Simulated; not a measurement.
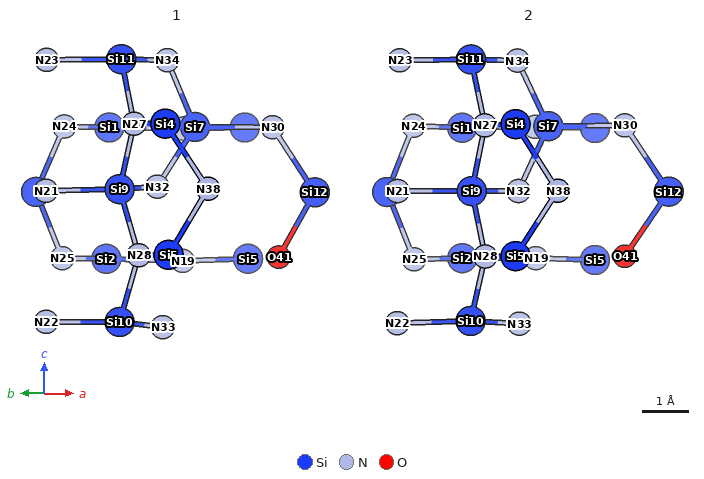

Two geometries of a defect cell of composition Si17N23O (cell charge +1), drawn at one scale. One is the start of a relaxation, the other its converged end. The picture is a ball-and-stick view of the atoms within 4.2 Å of the atom that moves most (axes of the cell of the calculation, reduced to other axes (origin shifted)), seen from a free direction. Lengths and directions refer to the drawn axes.

Theory: DFT, PBEsol, PAW, plane waves. Set-up: plane-wave cutoff 420 eV; k-point mesh 1 × 1 × 1; mesh shifted by (0.25, 0.25, 0.25); collinear spin; atoms relaxed in a fixed cell; force threshold 0.03 eV/Å; at most 80 steps.

### Which of the two is the end point?

Structure 1 is the relaxed one. An N atom moves most: 0.25 Å along [−1 2 1]. Largest moves by element: N 0.25 Å, O 0.14 Å, Si 0.13 Å. The cell stays as it was. Among the contacts that change: O–Si 1.741 → 1.652 Å, N–Si 1.672 → 1.744 Å, N–Si 1.760 → 1.695 Å, N–Si 1.766 → 1.718 Å. Among the angles between lasting bonds that change: Si–N–Si 119.5° → 133.0°, N–Si–N 108.5° → 115.6°, N–Si–N 106.1° → 100.6°. Over 5 geometry steps the energy falls by 1.071 eV per cell of the calculation. Largest force component: 2.5 eV/Å at the start, 0.016 eV/Å at the end. The program noted that the starting moments weren't kept.

Limits of the set-up: the periodic images lie only 7.6 Å apart, so the values are limited by the cell's size; the cell is charged, on a uniform background, and energies carry no finite-size correction.

Timing: the PBEsol relaxation behind this (41 atoms in its input) took 36 s of wall time on 7 threads of Arm Neoverse V2. Launch command: `dft run in.yaml --threads 7 --pin off --max-ram 13300MiB --runs-dir r --events-out ev --progress --plain`. The host was shared, and the program was a development build.
